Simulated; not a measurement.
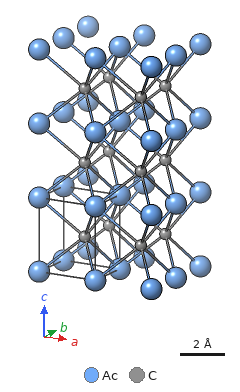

This is the input geometry for a relaxation of solid AcC (built on the WC type). A ball-and-stick model of the cell of the calculation, repeated 2 × 2 × 3 with one cell outlined, seen slightly off an axis.

Method: DFT PBEsol, scalar-relativistic, plane waves, PAW.

Input file:
```yaml
crystal:
  lattice:
    - [3.7644703767, 0.0, 0.0]
    - [-1.8822351883, 3.260126978, 0.0]
    - [0.0, 0.0, 3.4084054411]
  atoms:
    - { symbol: Ac, position: [0.0, 0.0, 0.0] }
    - { symbol: C, position: [0.6666666667, 0.3333333333, 0.5] }
basis:
  ecutwfc: 600
  ecutrho_ratio: 5
kpoints:
  mp_grid: { grid: [10, 10, 10] }
hamiltonian:
  xc: pbesol
scf:
  occupations: { method: gaussian, width: 0.05 }
output:
  forces: true
  stress: true
  eigenvalues: true
relax:
  f_tol: 0.01
  max_steps: 40
  cell: { stress_tol: 0.1, fix: [volume] }
```

> Where does the relaxation end?

The atoms keep their places relative to the cell (all moves are under 0.005 Å). The drawn cell changes at constant volume: a = b 3.764 → 3.775 Å (+0.3 %), c 3.408 → 3.390 Å (−0.5 %). Some distances before and after: Ac1–Ac1 3.408 → 3.390 Å. The space group stays P-6m2 (No. 187). Over 1 accepted move (3 points after the start) the energy falls by 0.5 meV per cell of the calculation. All forces vanish by symmetry, so only the cell relaxes. Pressure: −0.50 GPa at the start and −0.41 GPa at the end. The line search rejected the trial step at point 1 of the run. At 1 point the geometry stayed and the basis and grid were re-selected for the new cell (energy shift of less than 0.05 meV per cell of the calculation at most each time).

Final geometry:

```
Ac C
1.0
     3.77486    0.00000    0.00000
    -1.88743    3.26913    0.00000
     0.00000    0.00000    3.38967
Ac C
1 1
Direct
  0.00000 0.00000 0.00000
  0.66667 0.33333 0.50000
```

Time and hardware: the PBEsol fixed-volume relaxation behind this (2 atoms in its input) needed 25 s of wall time on 4 threads (processor not recorded). The program was a development build.
